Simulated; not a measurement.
## Random alloy of the monoclinic HfO2-TiO2 line, x = 0.0625 (96 atoms): a reference run and its variants

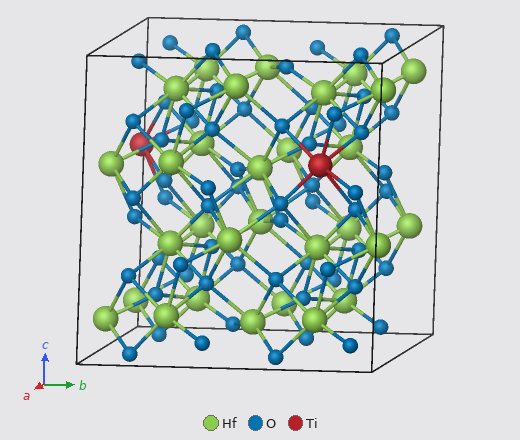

The cell (hafnium green, oxygen blue, titanium red).

The cell holds 96 atoms: 30 Hf, 64 O and 2 Ti. Cell: a = 10.248 Å, b = 10.347 Å, c = 10.606 Å, α = 90.0°, β = 99.6°, γ = 90.0°. It derives from HfO2 (monoclinic HfO2-TiO2) and TiO2, repeated 2×2×2. Monoclinic HfO2-TiO2: 96 atoms, 2 of 32 Hf sites given to Ti at random, cell and internal coordinates interpolated linearly between the end members (Vegard's rule); not relaxed, displaced by a Gaussian of 0.02 Å. Lattice constants are starting values near those of PBE.

Geometry: as built.

Reference run: Kohn-Sham DFT, PBE, PAW (set soft_2), plane waves, cutoff 420 eV, Γ point, fixed occupations.

- r.m.s. force component: 0.4932 eV/Å
- pressure: 3.965 GPa
- gap (highest filled to lowest empty level): 2.129 eV
- SCF cycles: 11
- time: 34 s on 4 threads of AMD EPYC 9R14 (Zen 4), shared host

Q: Estimate how much each variant changes the results, and its time and memory.
- functional HSE06
- functional r2SCAN (500 eV)
- functional LDA
- functional PBEsol

Differences are against the plane-wave reference (Kohn-Sham DFT, PBE, PAW (set soft_2), plane waves), whose r.m.s. force component is 0.493 eV/Å. Times are for 4 threads of AMD EPYC 9R14 (Zen 4), shared host. The reference's time includes grids, which some other runs skip.

| run | Δ force, r.m.s. (meV/Å) | share of r.m.s. force (%) | Δ pressure (GPa) | Δ gap (eV) | cycles | time | host memory (GiB) |
| --- | --- | --- | --- | --- | --- | --- | --- |
| reference | - | - | - | - | 11 | 34 s | 2.4 |
| functional HSE06 | 87.6 | 17.8 | -5.73 | 1.46 | 30 | 10 min | 5.8 |
| functional r2SCAN (500 eV) | 37.6 | 7.63 | -5.54 | 0.297 | 12 | 55 s | 4.1 |
| functional LDA | 86.9 | 17.6 | -13.5 | -0.0604 | 12 | 30 s | 2.3 |
| functional PBEsol | 45.9 | 9.31 | -7.36 | -0.0133 | 13 | 34 s | 2.4 |

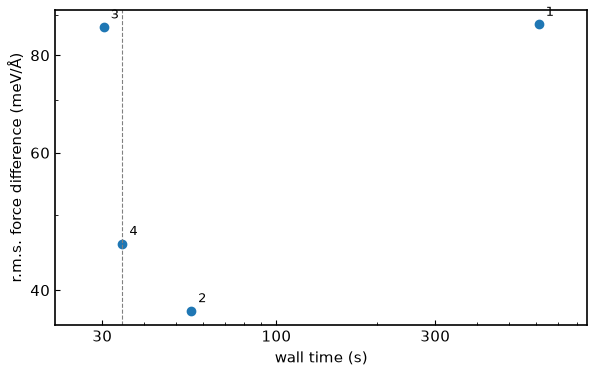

Force difference from the reference against wall time; the dashed line marks the reference's time. Points: 1 functional HSE06; 2 functional r2SCAN (500 eV); 3 functional LDA; 4 functional PBEsol.

Among the changes of functional, dispersion, potentials or spin set against this reference, functional HSE06 moves the forces most, by 88 meV/Å r.m.s. (18 %). The gap changes by +1.46 eV with HSE06. 

[Hosts, paths, dates, database ids (printed as entryN), source tags and the programs' standing remarks are cut or masked in the printed files.]
